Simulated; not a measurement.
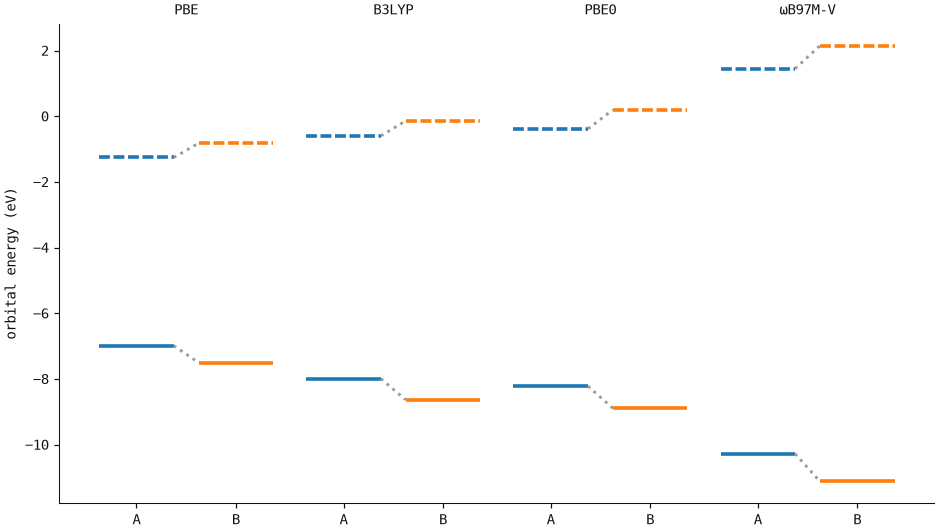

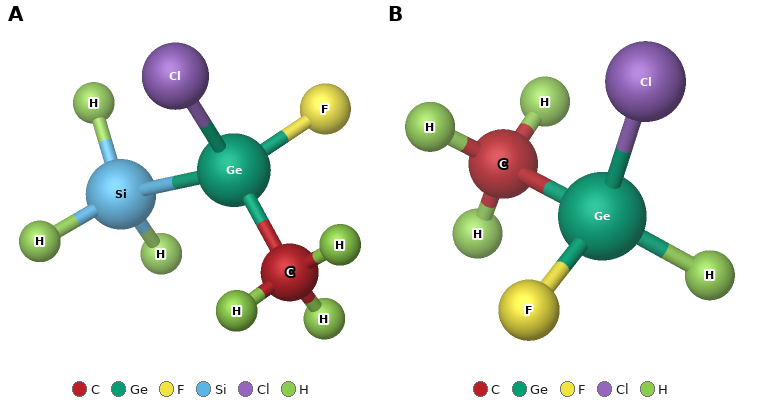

One change: A, CH₆ClFGeSi (SMILES [CH3][Ge@@]([F])([SiH3])[Cl]), becomes B, CH₄ClFGe (SMILES [CH3][Ge@H]([F])[Cl]). SiH₃ on Ge is replaced by H. HOMO (solid) and LUMO (dashed) computed in def2-TZVPP at PBE0-D4/def2-TZVP geometries, both minima by their frequencies, gas phase. Empty levels above zero depend strongly on the basis.

**What does the change do to HOMO and LUMO?**

PBE: the HOMO falls by 0.51 eV, the LUMO rises by 0.43 eV, and the separation goes from 5.73 to 6.68 eV. B3LYP: the HOMO falls by 0.64 eV, the LUMO rises by 0.46 eV, and the separation goes from 7.39 to 8.50 eV. PBE0: the HOMO falls by 0.68 eV, the LUMO rises by 0.58 eV, and the separation goes from 7.84 to 9.09 eV. ωB97M-V: the HOMO falls by 0.84 eV, the LUMO rises by 0.70 eV, and the separation goes from 11.73 to 13.27 eV.

**Do the functionals agree on the effect?**

They agree on the direction for both levels; the HOMO shift lies between −0.84 and −0.51 eV and the LUMO shift between 0.43 and 0.70 eV, while the separations themselves differ by up to 6.6 eV between functionals.
